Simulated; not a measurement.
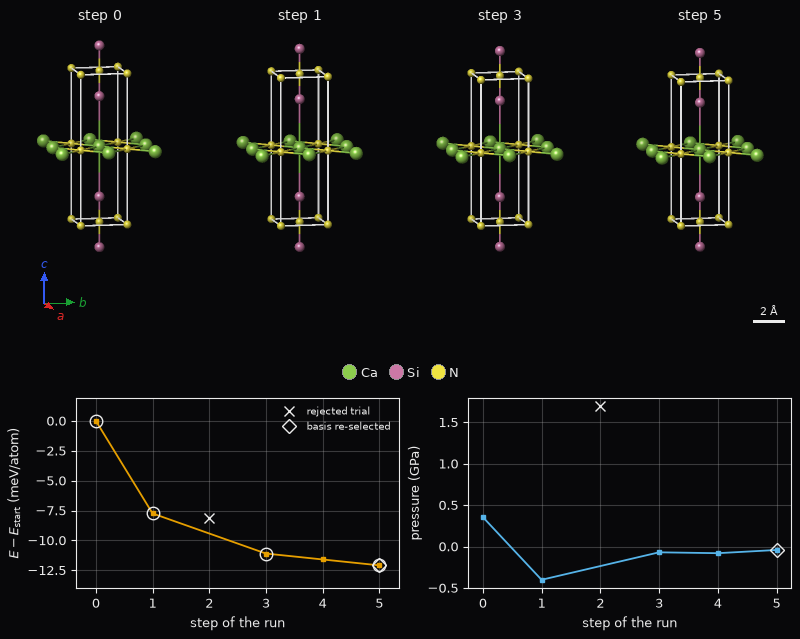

Frames of a relaxation of a crystal of CaSi₂N₃ (a generated structure, set up in P4/mmm) (coarse preliminary run), marked on the history of the run. The picture is a ball-and-stick view of the cell of the calculation, seen slightly off an axis.

Level of theory: DFT PBE, scalar-relativistic, plane waves, PAW.

Input
```yaml
crystal:
  lattice:
    - [3.1590859521, 0.0, 0.0]
    - [0.0, 3.1590859521, 0.0]
    - [0.0, 0.0, 10.1634532453]
  atoms:
    - { symbol: Ca, position: [0.5, 0.5, 0.5] }
    - { symbol: Si, position: [0.5, 0.5, 0.167737094] }
    - { symbol: Si, position: [0.5, 0.5, 0.832262906] }
    - { symbol: "N", position: [0.5, 0.5, 0.0] }
    - { symbol: "N", position: [0.0, 0.0, 0.0] }
    - { symbol: "N", position: [0.0, 0.0, 0.5], spin: 0.65 }
basis:
  ecutwfc: 420
kpoints:
  mp_grid: { grid: [6, 6, 2] }
hamiltonian:
  xc: pbe
scf:
  occupations: { method: gaussian, width: 0.1 }
  lower_state_search: "off"
output:
  forces: true
  stress: true
  eigenvalues: true
  populations: true
magnetization:
  spin_polarized: true
relax:
  adjacent_minimum: "off"
  f_tol: 0.04
  max_steps: 70
  cell: { stress_tol: 0.4 }
```

Command:
```bash
dft run input.yaml --threads 1 --pin off --max-ram 2560MiB --backend cpu --events-out ev --progress --plain --runs-dir out
```

> Describe the path.

The largest moves relative to the cell, 0.044 Å, are those of Si2 and Si3. Si2 goes along +c. N and Ca stay in place. The drawn cell changes as follows: a = b 3.159 → 3.229 Å (+2.2 %), c 10.163 → 9.698 Å (−4.6 %); the volume changes by −0.3 %. Near-neighbour distances that change, for instance: Ca1–Si2 3.377 → 3.178 Å, Ca1–Ca1 3.159 → 3.229 Å, Ca1–N6 2.234 → 2.283 Å, Si2–N4 1.705 → 1.671 Å. The space group stays P4/mmm (No. 123). After 3 accepted moves (5 points after the start) the energy has fallen by 12.1 meV per atom. The largest force component goes from 0.59 to 0.021 eV/Å. The pressure goes from 0.36 to −0.04 GPa. The line search rejected the trial step at point 2 of the run, counted from 0. At 1 point the geometry stayed and the basis and grid were re-selected for the new cell (energy shift of 0.5 meV per atom at most each time). The run may lie on a higher electronic state than the lowest, so the end point isn't shown to be the ground-state structure. The run took 2.3 min on 1 thread of Arm Neoverse V1, on a shared host, peak memory 0.48 GiB. Energy changes below include the shifts from bases selected anew. From step 0 to 1: Si atoms move most (0.03 Å), volume +0.2 %, energy −7.7 meV per atom. From step 1 to 3: volume +0.5 %, energy −3.4 meV per atom. From step 3 to 5: Si atoms move most (0.02 Å), volume −1.0 %, energy −1.0 meV per atom.

| step | E − E(0), meV/atom | largest force component, eV/Å | pressure, GPa | volume, Å³/atom | note |
| --- | --- | --- | --- | --- | --- |
| 0 | 0.00 | 0.5880 | 0.36 | 16.905 |  |
| 1 | -7.75 | 0.5031 | -0.40 | 16.937 |  |
| 2 | -8.13 | 0.5648 | 1.69 | 16.453 | rejected |
| 3 | -11.10 | 0.0284 | -0.07 | 17.020 |  |
| 4 | -11.60 | 0.0214 | -0.08 | 16.855 |  |
| 5 | -12.09 | 0.0213 | -0.04 | 16.855 | same geometry, new basis |
